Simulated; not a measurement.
# One crystal, many levels of theory: WS2/WS2 (bilayer of trigonal-prismatic sheets, stacked parallel), part 2 of 2

Aim: the gap of WS2/WS2 (bilayer of trigonal-prismatic sheets, stacked parallel) at several levels of theory on one structure, with the time that each takes.

Density functionals, hybrids and G0W0, plane waves, PAW. Known limits of the many-body steps: finite bands, screening cutoff and k mesh; no spin-orbit coupling in G0W0.

So far. Step 3 (PBE+SOC on the 9×9×1 mesh): Over mesh and listed points the gap is 1.479 eV, from k = (0.333, 0.333, 0.000) to k = (0.167, 0.167, 0.000). The least direct gap found is 1.641 eV, at k = (0.333, 0.333, 0.000). On the 9×9×1 mesh alone the same run gives 1.568 eV, so that mesh misses an edge of PBE+SOC: 1.568 − 1.479 = +0.089 eV. PBE+SOC against PBE: 1.479 − 1.661 = −0.182 eV.

## (5) G0W0@PBE, 9×9×1 mesh, 601 empty bands, screening to 80 eV, PAW set soft_1 files

G0W0 replaces the xc potential by a self-energy built once from the orbitals of the start. Levels are corrected in the window of bands that the input names, at points of the mesh.

This step: G0W0 on PBE, plane waves, PAW; PAW set soft_1.

The input, input.yaml:

```yaml
crystal:
  lattice:
    - [3.1569631836, 0.0, 0.0]
    - [-1.5784815918, 2.7340103158, 0.0]
    - [0.0, 0.0, 42.9]
  atoms:
    - { symbol: W, position: [0.3333333333, 0.6666666667, 0.4221039433] }
    - { symbol: S, position: [0.6666666667, 0.3333333333, 0.4588163664] }
    - { symbol: S, position: [0.6666666667, 0.3333333333, 0.385347574] }
    - { symbol: W, position: [0.3333333333, 0.6666666667, 0.5778960567] }
    - { symbol: S, position: [0.6666666667, 0.3333333333, 0.614652426] }
    - { symbol: S, position: [0.6666666667, 0.3333333333, 0.5411836336] }
  periodic: [true, true, false]
kpoints:
  mp_grid: { grid: [9, 9, 1] }
hamiltonian:
  xc: pbe
  pseudopotentials: { kind: paw, paw: { folder: soft_1 } }
scf:
  occupations: { method: fixed }
  convergence: { dr2_threshold: 1.0e-10 }
gw:
  n_empty_bands: 601
  ecut_chi: 80.0
  qp_bands: [v2, c2]
  qp_kpoints: band_edges
  screening: { model: contour_deformation }
```

The run is started by

```
$ dft run input.yaml --threads 3 --pin off --max-ram 92160MiB --backend cuda --events-out ev --progress --plain --runs-dir out --devices 1 --max-vram 13GiB
```

Numbers of over 12 decimals in the logs are rounded to 6 here.

The program printed:

```text
GPUs: using 1 of 1 available (devices: 1).
[...]
GPU FFT provider: cuFFT
GPU libraries: cuBLAS 13.8.2, cuFFT 12.4.0, cuSOLVER 12.3.4
Crystal: 6 atoms, lattice volume = 370.277 Å³
Basis set: ecut = 420 eV, 7163 PW (Γ)
Bands: 32, of which v1, the nominal top of the filled ones, is band 26 counted from 1 (25 counted from 0)
Symmetry: 12 space group operations
[...]
k-points: 12 of 81 (time reversal used)
[...]
1    28     -2.9809   -13.4199    -3.8134   -17.7856  0.7416    -2.4213    -2.4286  root
[...]
11    25     -5.7113   -18.7404     0.5199   -18.0542  0.7491    -5.8779    -5.8775  root
    11    26     -5.6652   -18.8836     0.5076   -18.2219  0.7490    -5.8196    -5.8192  root
    11    27     -3.7569   -15.8357    -3.5368   -19.9131  0.7491    -3.2111    -3.2164  root
    11    28     -3.7563   -15.8439    -3.5334   -19.9179  0.7491    -3.2105    -3.2158  root
[key lines of the parts left out:]
SCF converged after 14 iterations
Free energy (F): -24385.006515 eV
Fermi energy:    -5.505543 eV
```

Run time: 3.8 min. Hardware: 1 × NVIDIA H100 80GB HBM3 (shared by 6 runs) with 3 threads of AMD EPYC 7R13 (Zen 3), shared host; peak memory 3 GiB; 6 min of CPU time.

Numbers from this step:

```
bands summed                                    : 627
plane waves in the screening matrix             : 579
G0W0 gap over the corrected points              : 2.391 eV
k of the valence top                            : 0, 0, 0
k of the conduction bottom                      : 0.1111, 0.2222, 0
starting gap on the mesh                        : 1.747 eV
Z at the valence top                            : 0.7463
Z at the conduction bottom                      : 0.7539
least direct G0W0 gap over the corrected points : 2.603 eV
```

Over 10 of 12 irreducible mesh points the G0W0 gap is 2.391 eV, from k = Γ to k = (0.111, 0.222, 0.000). The PBE gap of this run on the mesh is 1.747 eV. The two states that bound the G0W0 gap lie that far apart at the start, so the correction of the gap is 2.391 − 1.747 = +0.644 eV.

## (6) The ladder

Each gap is the least one over the points named; times are wall times on shared hosts, not benchmarks. A G0W0 time includes the run's own self-consistent start. Runs with listed points see these and the mesh alone, so an edge that moves elsewhere is missed. Rows marked * are further runs, not shown as steps, whose inputs differ from the G0W0 step on the same start in the columns given; solver thresholds can differ too.

| level | mesh | files, cutoff | bands summed, screening | points | gap (eV) | valence top | conduction bottom | least direct gap (eV) | time |
| --- | --- | --- | --- | --- | --- | --- | --- | --- | --- |
| PBE | 9×9×1 | soft_1 PAW, 420 eV | - | mesh and path | 1.661 | Γ | (0.167, 0.167, 0.000) | 1.908 | 18 s |
| PBE+SOC | 9×9×1 | soft_1 PAW, 420 eV | - | mesh and listed points | 1.479 | (0.333, 0.333, 0.000) | (0.167, 0.167, 0.000) | 1.641 | 15 s |
| HSE06 | 9×9×1 | soft_1 PAW, 420 eV | - | mesh and listed points | 2.254 | Γ | (0.167, 0.167, 0.000) | 2.405 | 43 s |
| G0W0@PBE* | 9×9×1 | soft_1 PAW, 420 eV | 271, 44 eV | 10 of 12 irreducible mesh points | 2.355 | Γ | (0.111, 0.222, 0.000) | 2.630 | 44 s |
| G0W0@PBE | 9×9×1 | soft_1 PAW, 420 eV | 627, 80 eV | 10 of 12 irreducible mesh points | 2.391 | Γ | (0.111, 0.222, 0.000) | 2.603 | 3.8 min |

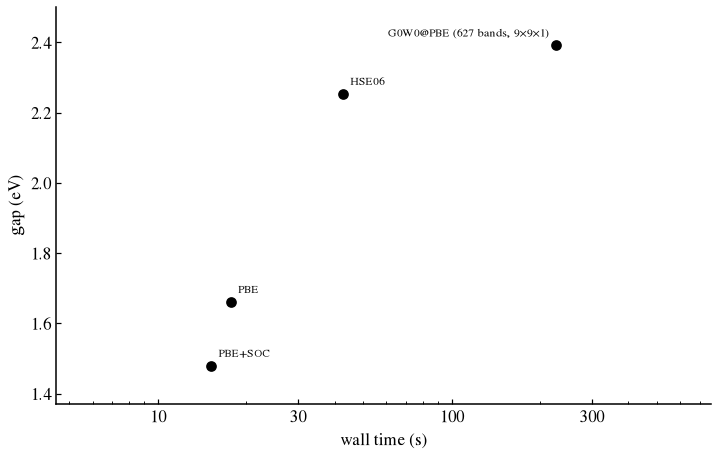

Gap against wall time for the runs shown as steps.

## (7) Outcome

```
PBE, over mesh and path                                            : 1.661 eV
PBE+SOC, over mesh and listed points                               : 1.479 eV
HSE06, over mesh and listed points                                 : 2.254 eV
G0W0@PBE (627 bands, 9×9×1), over 10 of 12 irreducible mesh points : 2.391 eV
known limits                                                       : finite bands, screening cutoff and k mesh; no spin-orbit coupling in G0W0
```

**Reading.** The rows run from 1.479 eV (PBE+SOC) to 2.391 eV (G0W0@PBE (627 bands, 9×9×1)). They differ in bands and screening cutoff of G0W0 and the points over which the gap was sought as well as in level, so only pairs that share these are like for like. HSE06 against PBE: 2.254 − 1.661 = +0.593 eV, with the same mesh, files and cutoff, and both edges at the same k points. G0W0@PBE (627 bands, 9×9×1) moves the gap of its own start on the mesh by 2.391 − 1.747 = +0.644 eV, between the same two levels. Over mesh and path, PBE puts the conduction bottom at k = (0.167, 0.167, 0.000), where no G0W0 correction was computed. The G0W0 gap over the whole zone is therefore not known from this run; at its settings it can only be equal to or under the 2.391 eV found, and no correction is carried over from another point. For the start itself the gap is 1.661 eV over mesh and path and 1.747 eV on the mesh of the G0W0 run. What spin-orbit coupling does to the G0W0 levels was not computed, so no sum with the G0W0 gap is formed. For G0W0@PBE: from 271 bands and 44 eV to 627 bands and 80 eV the gap moves by 2.391 − 2.355 = +0.036 eV; bands and screening cutoff rise together, so their parts are not told apart. Two runs can't test a law of convergence, so the limit is not known. The G0W0 runs are scalar-relativistic. No pair of G0W0 runs that differ in the mesh alone is shown (9×9×1 is a supercell whose nearest images lie 28 Å apart), so the error from the mesh is not known here. G0W0 is shown with one set of atomic data (soft_1 PAW), so the error from the files is not known here.

[Paths, hosts, dates, memory and timing lines, banners, echoed tables and standing remarks are left out of the program output.]

[Logs are printed without paths, hosts, clocks, repeated set-up lines and the standing remarks that a program may print on its own settings, such as how far it seeks lower states.]

[Runs of the session that timed out or met a known fault of the program may be left out.]

[Cells called generated may have been cut or substituted from an entry of the Crystallography Open Database or the Materials Project.]

[Hosts, paths, dates, database ids (printed as entryN), source tags and the programs' standing remarks are cut or masked in the printed files.]
